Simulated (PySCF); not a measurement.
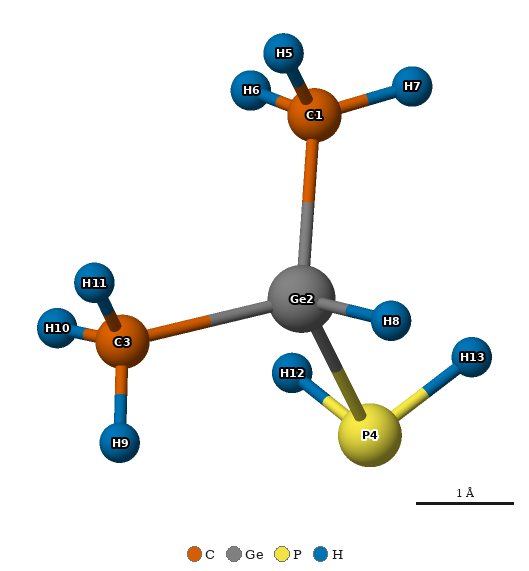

**Figure 1.** The starting structure (ball-and-stick view, seen at a tilt; atoms are numbered from 1 in the order of the input). Sticks mark near contacts. Bond lengths as drawn: C–Ge 1.97 to 1.99 Å, C–H 1.07 to 1.11 Å, Ge–H 1.52 Å, Ge–P 2.35 Å and H–P 1.36 to 1.38 Å.

## Geometry relaxation, with input and output: C2H9GeP

C2H9GeP, computed with PBE0-D3(BJ)/def2-SVP geometry optimisation, gas phase (PySCF 2.14.0).

**The input**
```
{"job": {"xc": "PBE0", "basis": "def2-SVP", "d3": "d3bj", "grid": 1, "shake": 0.01, "kind": "geom"}, "charge": 0, "multiplicity": 1}
C      0.176090     1.626810    -0.432790
Ge    -0.012850    -0.055320     0.580640
C     -1.570150    -1.104990    -0.090850
P      1.951520    -1.339660     0.532690
H     -0.763400     2.221380    -0.369160
H      0.337080     1.452560    -1.490810
H      0.983470     2.257860    -0.060030
H     -0.279260     0.315710     2.030120
H     -1.675640    -2.005160     0.520320
H     -1.405010    -1.389450    -1.110870
H     -2.475810    -0.528160    -0.005820
H      2.028280    -1.237260    -0.836780
H      2.711490    -0.231210     0.723020
```

The first line tells a small driver script what to run in PySCF; the rest is the geometry in Å.

Run on 1 CPU thread, shared host.

Command:
```bash
OMP_NUM_THREADS=1 python <driver script> task.json out
```

**What the program printed**
```
step   0  E = -2499.08212068  max force = 0.027717
step   1  E = -2499.08752498  max force = 0.010341
step   2  E = -2499.08834541  max force = 0.002683
step   3  E = -2499.08853952  max force = 0.001438
step   4  E = -2499.08859067  max force = 0.001091
step   5  E = -2499.08861146  max force = 0.000376
step   6  E = -2499.08861599  max force = 0.000246
optimisation converged
```

**Trajectory as extended XYZ (Å, eV, eV/Å), 7 frames, from step=0 to step=6**
```
13
Properties=species:S:1:pos:R:3:forces:R:3 step=0 energy=-68003.48828
C     0.1761    1.6268   -0.4328   -0.8050   0.1135   0.2892
Ge   -0.0129   -0.0553    0.5806   -0.3566  -0.0519  -0.6138
C    -1.5701   -1.1050   -0.0909    1.1343   0.1998   1.0083
P     1.9515   -1.3397    0.5327   -1.3231  -1.3564   0.9332
H    -0.7634    2.2214   -0.3692    0.2681  -0.2588   0.1352
H     0.3371    1.4526   -1.4908    0.2095  -0.2405  -0.5316
H     0.9835    2.2579   -0.0600    0.2928   0.0706   0.1841
H    -0.2793    0.3157    2.0301   -0.0421   0.0615   0.4820
H    -1.6756   -2.0052    0.5203   -0.0207  -0.2111   0.0861
H    -1.4050   -1.3895   -1.1109    0.0807  -0.2648  -0.9709
H    -2.4758   -0.5282   -0.0058   -0.6378   0.4954   0.0120
H     2.0283   -1.2373   -0.8368    0.1247   0.0175  -1.3117
H     2.7115   -0.2312    0.7230    1.0752   1.4253   0.2980
13
Properties=species:S:1:pos:R:3:forces:R:3 step=1 energy=-68003.63534
C    -0.3469    1.5902   -0.5154    0.3291   0.1525  -0.0257
Ge    0.0400    0.0243    0.5816    0.0470  -0.2007   0.2580
C    -1.1905   -1.4121    0.0956   -0.1894   0.0388  -0.1704
P     2.1903   -0.8748    0.4015    0.2277   0.5318  -0.2502
H    -1.3881    1.8945   -0.3474   -0.0762   0.0756   0.0131
H    -0.2119    1.3733   -1.5864    0.0010  -0.0359   0.0495
H     0.3242    2.4246   -0.2426   -0.1617  -0.0999  -0.0556
H    -0.1776    0.3776    2.0822    0.0584  -0.0080  -0.1611
H    -1.1045   -2.2952    0.7475    0.0410   0.1045  -0.0110
H    -1.0264   -1.7260   -0.9507   -0.0167   0.0363   0.1421
H    -2.2133   -1.0049    0.1750    0.0257  -0.1599  -0.0197
H     2.2126   -0.7690   -1.0404   -0.0018  -0.0250   0.2981
H     2.9045    0.3804    0.5829   -0.2841  -0.4099  -0.0671
13
Properties=species:S:1:pos:R:3:forces:R:3 step=2 energy=-68003.65767
C    -0.3274    1.5918   -0.5115    0.0829   0.0170   0.0100
Ge    0.0367    0.0169    0.5878   -0.0904  -0.1327   0.0200
C    -1.2021   -1.4173    0.0933   -0.0732   0.1119  -0.0480
P     2.1884   -0.8581    0.3966    0.0837   0.1380  -0.0565
H    -1.3682    1.9131   -0.3527    0.0067   0.0155  -0.0123
H    -0.1875    1.3645   -1.5784   -0.0043  -0.0229   0.0019
H     0.3425    2.4209   -0.2419   -0.0119   0.0095   0.0001
H    -0.1702    0.3730    2.0783    0.0198   0.0088   0.0034
H    -1.0985   -2.2932    0.7480    0.0413  -0.0001   0.0232
H    -1.0338   -1.7320   -0.9478    0.0207  -0.0013   0.0154
H    -2.2338   -1.0399    0.1720    0.0000  -0.0489   0.0037
H     2.2033   -0.7530   -1.0325   -0.0019  -0.0147   0.0459
H     2.8629    0.3962    0.5721   -0.0732  -0.0801  -0.0068
13
Properties=species:S:1:pos:R:3:forces:R:3 step=3 energy=-68003.66295
C    -0.3096    1.5893   -0.5080    0.0084  -0.0044   0.0137
Ge    0.0263    0.0083    0.5929   -0.0740  -0.0189  -0.0190
C    -1.2122   -1.4197    0.0910   -0.0268   0.0310   0.0099
P     2.1850   -0.8428    0.3919    0.0103  -0.0604   0.0321
H    -1.3475    1.9271   -0.3626    0.0063   0.0032  -0.0144
H    -0.1633    1.3525   -1.5719   -0.0001  -0.0052  -0.0070
H     0.3658    2.4123   -0.2364    0.0217   0.0100   0.0062
H    -0.1735    0.3658    2.0828    0.0065   0.0015   0.0198
H    -1.0904   -2.2923    0.7476    0.0148  -0.0159  -0.0008
H    -1.0358   -1.7330   -0.9481    0.0152  -0.0113  -0.0156
H    -2.2505   -1.0641    0.1711   -0.0026  -0.0015   0.0083
H     2.1933   -0.7405   -1.0330   -0.0044   0.0011  -0.0424
H     2.8248    0.4199    0.5659    0.0247   0.0707   0.0092
13
Properties=species:S:1:pos:R:3:forces:R:3 step=4 energy=-68003.66434
C    -0.2989    1.5883   -0.5064   -0.0131  -0.0059   0.0076
Ge    0.0179    0.0037    0.5954   -0.0427   0.0109  -0.0182
C    -1.2191   -1.4237    0.0894    0.0067  -0.0018   0.0168
P     2.1837   -0.8331    0.3923    0.0002  -0.0561   0.0309
H    -1.3343    1.9378   -0.3718    0.0057   0.0014  -0.0091
H    -0.1465    1.3472   -1.5687    0.0027   0.0015  -0.0044
H     0.3830    2.4050   -0.2310    0.0177  -0.0014   0.0051
H    -0.1793    0.3605    2.0865   -0.0013  -0.0026   0.0095
H    -1.0885   -2.2969    0.7444    0.0028  -0.0098  -0.0071
H    -1.0386   -1.7354   -0.9497    0.0036  -0.0029  -0.0118
H    -2.2602   -1.0775    0.1716   -0.0003   0.0102   0.0056
H     2.1872   -0.7322   -1.0335   -0.0027   0.0046  -0.0276
H     2.8061    0.4394    0.5646    0.0207   0.0521   0.0027
13
Properties=species:S:1:pos:R:3:forces:R:3 step=5 energy=-68003.66490
C    -0.2912    1.5873   -0.5056   -0.0137  -0.0034  -0.0023
Ge    0.0098    0.0005    0.5969   -0.0016   0.0154  -0.0038
C    -1.2232   -1.4278    0.0871    0.0166  -0.0193   0.0060
P     2.1824   -0.8257    0.3966   -0.0002  -0.0086   0.0124
H    -1.3242    1.9471   -0.3813    0.0033   0.0021  -0.0014
H    -0.1315    1.3444   -1.5666    0.0035   0.0032  -0.0002
H     0.3975    2.3968   -0.2245    0.0061  -0.0050   0.0020
H    -0.1885    0.3553    2.0888   -0.0066  -0.0020  -0.0004
H    -1.0874   -2.3031    0.7386   -0.0034  -0.0013  -0.0065
H    -1.0408   -1.7361   -0.9530   -0.0065   0.0051  -0.0039
H    -2.2655   -1.0859    0.1719    0.0000   0.0068   0.0014
H     2.1828   -0.7262   -1.0308   -0.0005   0.0014  -0.0009
H     2.7921    0.4563    0.5653    0.0031   0.0057  -0.0024
13
Properties=species:S:1:pos:R:3:forces:R:3 step=6 energy=-68003.66503
C    -0.2888    1.5872   -0.5057   -0.0054  -0.0020  -0.0047
Ge    0.0064   -0.0002    0.5973    0.0106   0.0052   0.0023
C    -1.2237   -1.4300    0.0845    0.0121  -0.0126  -0.0015
P     2.1816   -0.8227    0.4022   -0.0010   0.0115   0.0033
H    -1.3208    1.9511   -0.3862    0.0010   0.0020   0.0017
H    -0.1245    1.3447   -1.5661    0.0021   0.0017   0.0011
H     0.4024    2.3934   -0.2208    0.0000  -0.0029   0.0003
H    -0.1959    0.3533    2.0891   -0.0076  -0.0003  -0.0035
H    -1.0869   -2.3071    0.7332   -0.0021   0.0013  -0.0038
H    -1.0415   -1.7350   -0.9568   -0.0067   0.0062  -0.0012
H    -2.2660   -1.0885    0.1707   -0.0004   0.0014   0.0005
H     2.1825   -0.7257   -1.0257    0.0003  -0.0019   0.0074
H     2.7875    0.4624    0.5676   -0.0031  -0.0097  -0.0018
```

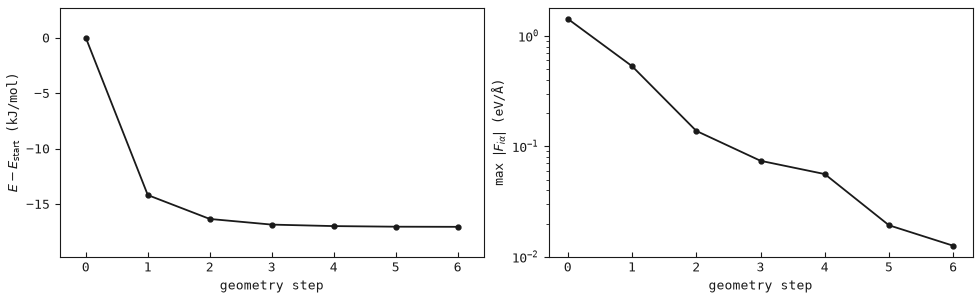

**Figure 2.** Progress of the relaxation, step by step (steps are counted from 0).

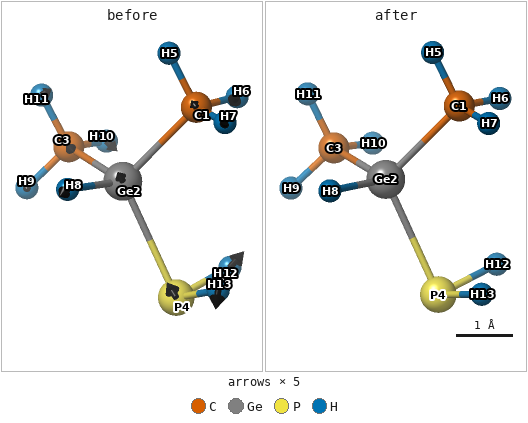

**Figure 3.** Before (left) and after (right) the relaxation, at one scale (ball-and-stick view, seen at a tilt). The black arrows give the displacements, magnified 5 times. The energy falls by 17.1 kJ/mol in 6 geometry steps. Largest force component: 1.4 eV/Å at the start, 0.013 eV/Å at the end. The largest move after the best rigid fit is that of H12, 0.083 Å. Largest moves by element: H 0.083 Å, P 0.076 Å, Ge 0.046 Å, C 0.041 Å. Among the contacts that change: P4–H13 1.357 → 1.430 Å, P4–H12 1.375 → 1.431 Å, Ge2–C3 1.994 → 1.955 Å, C3–H10 1.072 → 1.100 Å. Among the angles that change: C3–Ge2–P4 111.0° → 107.9°, H5–C1–H6 105.5° → 108.5°, Ge2–P4–H13 91.1° → 93.9°. (Atoms are counted from 1 in the order of the input.)

**Key numbers**

```json
{"quantity": "outcome", "value": "converged"}
{"quantity": "total energy", "value": "−2499.088616 hartree"}
{"quantity": "dipole moment", "value": "1.64 D"}
{"quantity": "point group", "value": "C1"}
{"quantity": "wall time", "value": "42 s"}
{"quantity": "peak memory", "value": "0.52 GiB"}
```

Hardware used: one thread of Arm Neoverse V2. The machine was shared with other jobs.
